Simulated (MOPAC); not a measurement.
**C2H− (SMILES [C-]#C): RM1**

Aim: the adiabatic ionisation energy of C2H− at RM1, from 2 runs. 

The results are computed with MOPAC 23.2.5.

16 further runs of the same task are left out: 2 that didn't finish, 14 set aside as unsound or not needed.

## (1) The structure to begin with

C2H− has 3 atoms, charge -1, and is taken as a singlet. SMILES: `[C-]#C`. All atoms were displaced at random from a relaxed shape. The run starts from this shape.

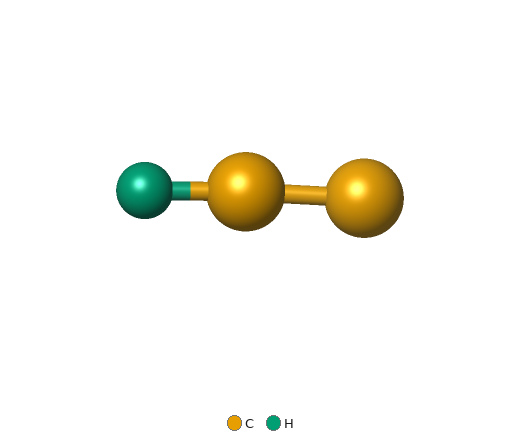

Viewed from a chosen angle; carbon amber, hydrogen teal.

## (2) A structure relaxation at RM1

run.mop reads:

```
DISP GRADIENTS GNORM=0.02 CHARGE=-1 CYCLES=300 PRECISE SINGLET RM1 AUX(PRECISION=6) THREADS=1
C2H, RM1

C      0.631678 1     0.890310 1     0.453473 1
C     -0.061648 1    -0.038559 1    -0.022029 1
H     -0.613069 1    -0.855750 1    -0.434901 1
```

Command:

```console
$ mopac run.mop
```

run.out, cut to the lines that bear on the results:

```text
MOPAC v23.2.5
RM1 CALCULATION RESULTS
[...]
 *  GNORM      - EXIT WHEN GRADIENT NORM DROPS BELOW 0.020
[...]
           Empirical Formula: C2 H  =     3 atoms
      MOLECULAR POINT GROUP   :   C2v
[...]
 CYCLE:     1 TIME:   0.000 TIME LEFT:  2.00D  GRAD.:   140.601 HEAT:  92.34279
[...]
 CYCLE:    10 TIME:   0.008 TIME LEFT:  2.00D  GRAD.:     0.001 HEAT:  89.14437
[...]
     SCF FIELD WAS ACHIEVED
[...]
                              SUM =         89.14437 KCAL/MOL = FINAL HEAT OF FORMATION
          TOTAL ENERGY            =       -260.91004 EV
          ELECTRONIC ENERGY       =       -480.24198 EV
          CORE-CORE REPULSION     =        219.33194 EV
          COSMO AREA              =         66.03 SQUARE ANGSTROMS
          COSMO VOLUME            =         48.77 CUBIC ANGSTROMS
          GRADIENT NORM           =          0.00122          =       0.00071 PER ATOM
          IONIZATION POTENTIAL    =          2.757430 EV
          HOMO LUMO ENERGIES (EV) =         -2.757 10.587
          NO. OF FILLED LEVELS    =          5
          MOLECULAR WEIGHT        =         25.0299         POINT GROUP:  C*v
[...]
                             CARTESIAN COORDINATES
   1    C        0.609572495     0.869217382     0.442082057
   2    C       -0.040740894    -0.029400772    -0.016028406
   3    H       -0.608932033    -0.814551530    -0.416293086
           Empirical Formula: C2 H  =     3 atoms
      MOLECULAR POINT GROUP   :   C*v
[...]
              NET ATOMIC CHARGES AND DIPOLE CONTRIBUTIONS
  ATOM NO.   TYPE          CHARGE      No. of ELECS.   s-Pop       p-Pop
    1          C          -0.357785        4.3578     1.65957     2.69821
    2          C          -0.734086        4.7341     1.24010     3.49398
    3          H           0.091870        0.9081     0.90813
 DIPOLE           X         Y         Z       TOTAL
 POINT-CHG.     0.021     0.029     0.015     0.038
 HYBRID        -1.103    -1.524    -0.777     2.035
 SUM           -1.082    -1.495    -0.762     1.997
[...]
 * JOB ENDED NORMALLY *
[...]
```

It took 0.04 s on 1 thread of AMD EPYC 9R45 (Zen 5), shared host.

The path in brief:

```tsv
step	energy from the first frame kept (eV)	largest force (eV/Å)
0	0.0000	4.6870
1	-0.0876	3.0664
2	-0.1340	0.5949
3	-0.1381	0.1314
4	-0.1384	0.0660
5	-0.1386	0.0413
6	-0.1387	0.0199
7	-0.1387	0.0048
8	-0.1387	0.0023
9	-0.1387	0.0000
```

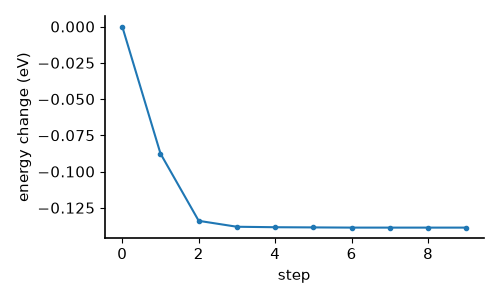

Energy along the run.

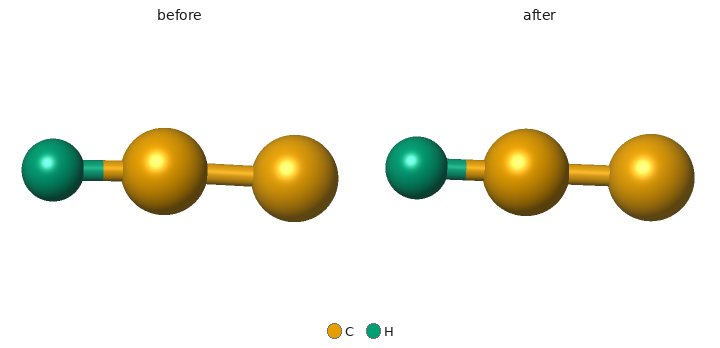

Before and after, at one scale.

After the run. Bond lengths: C1–C2 1.200 Å, C2–H3 1.049 Å. Angles: C1–C2–H3 180.0°.

## (3) Doublet neutral C2H: a geometry optimisation at RM1

calc.mop reads:

```
RM1 DISP UHF CHARGE=0 GNORM=0.05 CYCLES=300 AUX(PRECISION=6) T=10M THREADS=1


C      0.609572 +1     0.869217 +1     0.442082 +1
C     -0.040741 +1    -0.029401 +1    -0.016028 +1
H     -0.608932 +1    -0.814552 +1    -0.416293 +1
```

Command:

```console
$ mopac calc.mop
```

calc.out, cut to the lines that bear on the results:

```text
MOPAC v23.2.5
RM1 CALCULATION RESULTS
[...]
 *  GNORM      - EXIT WHEN GRADIENT NORM DROPS BELOW 0.050
[...]
           Empirical Formula: C2 H  =     3 atoms
      MOLECULAR POINT GROUP   :   C*v
[...]
 CYCLE:     1 TIME:   0.000 TIME LEFT: 10.00M  GRAD.:    95.660 HEAT:  138.5035
[...]
 CYCLE:     8 TIME:   0.000 TIME LEFT: 10.00M  GRAD.:     0.029 HEAT:  137.4807
[...]
     SCF FIELD WAS ACHIEVED
[...]
                              SUM =        137.48070 KCAL/MOL = FINAL HEAT OF FORMATION
          TOTAL ENERGY            =       -258.81398 EV
          ELECTRONIC ENERGY       =       -481.17126 EV
          CORE-CORE REPULSION     =        222.35728 EV
          COSMO AREA              =         65.80 SQUARE ANGSTROMS
          COSMO VOLUME            =         48.51 CUBIC ANGSTROMS
          GRADIENT NORM           =          0.02894          =       0.01671 PER ATOM
          IONIZATION POTENTIAL    =         11.492668 EV
          ALPHA SOMO LUMO (EV)    =        -11.866  1.995
          BETA  SOMO LUMO (EV)    =        -11.493 -1.432
          NO. OF ALPHA ELECTRONS  =          5
          NO. OF BETA  ELECTRONS  =          4
          MOLECULAR WEIGHT        =         25.0299         POINT GROUP:  C*v
[...]
                             CARTESIAN COORDINATES
   1    C        0.600778542     0.857216023     0.435961049
   2    C       -0.032914075    -0.018887482    -0.010662525
   3    H       -0.605595332    -0.809417075    -0.413685226
           Empirical Formula: C2 H  =     3 atoms
      MOLECULAR POINT GROUP   :   C*v
[...]
              NET ATOMIC CHARGES AND DIPOLE CONTRIBUTIONS
  ATOM NO.   TYPE          CHARGE      No. of ELECS.   s-Pop       p-Pop
    1          C           0.046607        3.9534     1.31048     2.64291
    2          C          -0.265085        4.2651     1.21720     3.04789
    3          H           0.218478        0.7815     0.78152
 DIPOLE           X         Y         Z       TOTAL
 POINT-CHG.    -0.459    -0.633    -0.323     0.846
 HYBRID         0.129     0.178     0.091     0.238
 SUM           -0.330    -0.455    -0.232     0.608
[...]
                    (S**2)  =    0.815986
[...]
 * JOB ENDED NORMALLY *
[...]
```

Run time: 0.04 s. Hardware: 1 thread of AMD EPYC 9R45 (Zen 5), shared host.

The path in brief:

```tsv
step	energy from the first frame kept (eV)	largest force (eV/Å)
0	0.0000	3.0310
1	-0.0429	0.3166
2	-0.0433	0.2495
3	-0.0443	0.0164
4	-0.0443	0.0092
5	-0.0444	0.0174
6	-0.0444	0.0034
7	-0.0444	0.0009
```

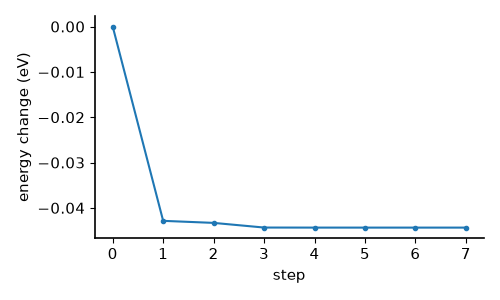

Energy along the run.

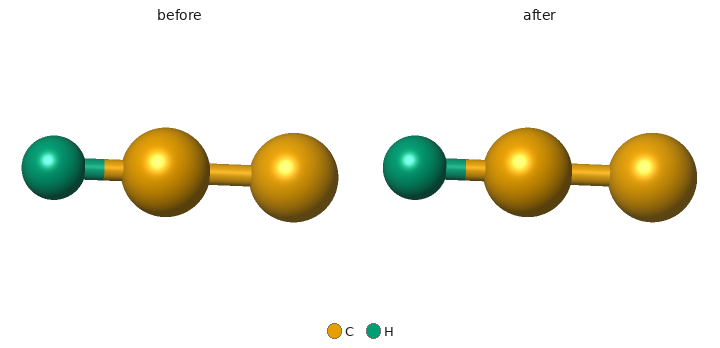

Before and after, at one scale.

After the run. Bond lengths: C1–C2 1.170 Å, C2–H3 1.056 Å. Angles: C1–C2–H3 180.0°.

## (4) Summary of results

At RM1:

```
                                                                quantity           value
                                     run 1, RM1: total energy at the end     -9.58827 Eh
                                                 run 1, RM1: HOMO energy        -2.76 eV
                                                 run 1, RM1: LUMO energy        10.59 eV
                                               run 1, RM1: HOMO–LUMO gap        13.34 eV
                                           run 1, RM1: heat of formation   89.1 kcal/mol
                            doublet neutral C2H: total energy at the end     -9.51124 Eh
                                      doublet neutral C2H: dipole moment          0.61 D
                         doublet neutral C2H: HOMO energy (over α and β)       -11.49 eV
                         doublet neutral C2H: LUMO energy (over α and β)        -1.43 eV
                                  doublet neutral C2H: heat of formation  137.5 kcal/mol
                                               doublet neutral C2H: ⟨S²⟩           0.816
adiabatic ionisation energy (to the doublet neutral, no zero-point term)        2.096 eV
```

**Reading.** The adiabatic ionisation energy (to the doublet neutral, no zero-point term) is 2.10 eV (202 kJ/mol). The optimisation (run 1, RM1) took 9 steps and changed the energy by -0.139 eV. The optimisation (doublet neutral C2H) took 7 steps and changed the energy by -0.044 eV.
